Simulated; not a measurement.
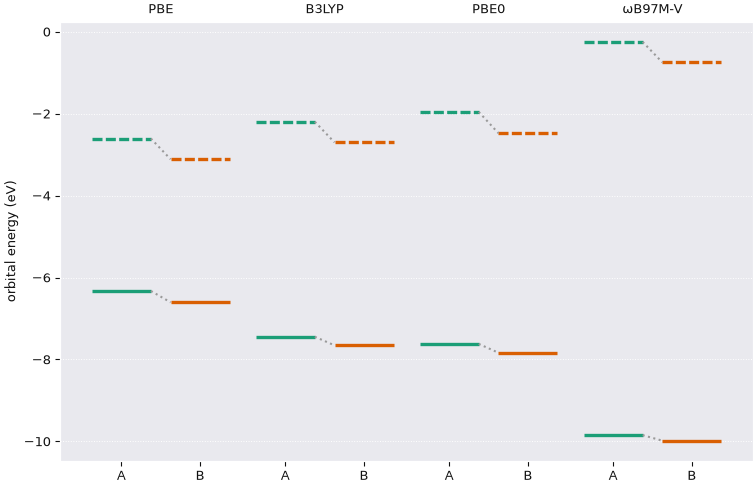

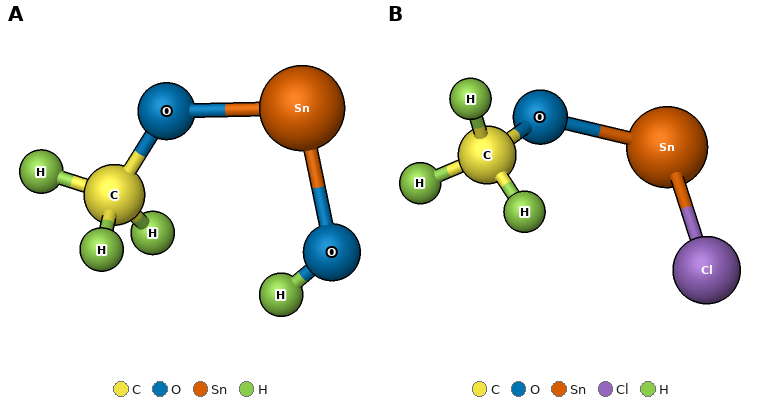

One change: A, CH₄O₂Sn (SMILES C[O][Sn][OH]), becomes B, CH₃ClOSn (SMILES C[O][Sn][Cl]). OH on Sn is replaced by Cl. HOMO (solid) and LUMO (dashed) computed in def2-TZVPP at PBE0-D4/def2-TZVP geometries, both minima by their frequencies, gas phase.

### What does the change do to HOMO and LUMO?

PBE: the HOMO falls by 0.28 eV, the LUMO falls by 0.51 eV, and the separation goes from 3.72 to 3.49 eV. B3LYP: the HOMO falls by 0.21 eV, the LUMO falls by 0.50 eV, and the separation goes from 5.25 to 4.96 eV. PBE0: the HOMO falls by 0.22 eV, the LUMO falls by 0.52 eV, and the separation goes from 5.66 to 5.36 eV. ωB97M-V: the HOMO falls by 0.14 eV, the LUMO falls by 0.50 eV, and the separation goes from 9.60 to 9.24 eV.

### Do the functionals agree on the effect?

They agree on the direction for both levels; the HOMO shift lies between −0.28 and −0.14 eV and the LUMO shift between −0.52 and −0.50 eV, while the separations themselves differ by up to 5.9 eV between functionals.

Known limits of this run: core potentials past krypton; spin-orbit coupling is left out, and with Sn it can shift these values; one conformer of each flexible molecule.
